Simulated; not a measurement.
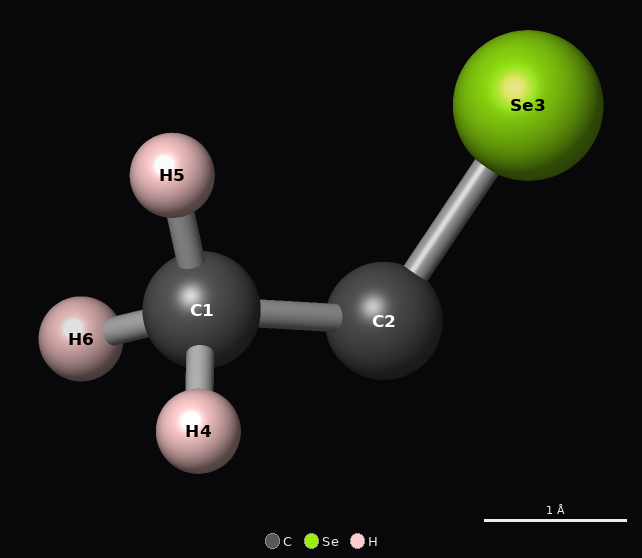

State: charge −1, singlet. The geometry was computed by an optimisation with PBE-D4/def2-SVPD. No frequency run is at hand to confirm it as a minimum.

**How are the neighbours of atom 1 arranged?**

C1 has 4 neighbours (C2 at 1.51, H4 at 1.12, H5 at 1.13, H6 at 1.12 Å); the arrangement is tetrahedral.

**How are the neighbours of atom 2 arranged?**

C2 has 2 neighbours (C1 at 1.51, Se3 at 1.83 Å); the arrangement is bent.

Time and hardware: the run behind this (6 atoms in its input) needed 23 s on 2 threads of Intel Xeon Platinum 8259CL. The host was shared with other jobs. The program was a development build.
